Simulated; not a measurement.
# Where the states of liquid Hg₂₂Cd₁₀S₃₂ at 2200 K lie

Liquid Hg₂₂Cd₁₀S₃₂ at 2200 K. The cell, 64 atoms, is a snapshot of molecular dynamics with a classical force field. Computed with PBE (a plane-wave cutoff of 420 eV and the Γ point alone). The curves show what each element contributes.

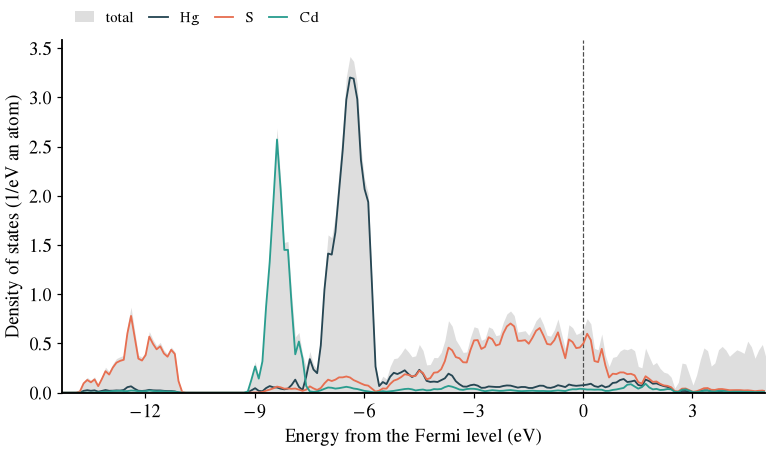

There is no gap: within half an eV of the Fermi level the cell has 0.60 states per eV and atom on average, mostly S p (about 80 %). The group between −13.8 and −11.1 eV holds 2 electrons a sulfur atom: the S s shell. Spin–orbit coupling is left out. Another cell of the same composition would give a somewhat different curve.

Measured cost: 26 s on 4 threads of Arm Neoverse V2, shared host (SCF and DOS, PBE, Cd5Hg11S16, 64 atoms, k-mesh 1×1×1, cutoff 420 eV).
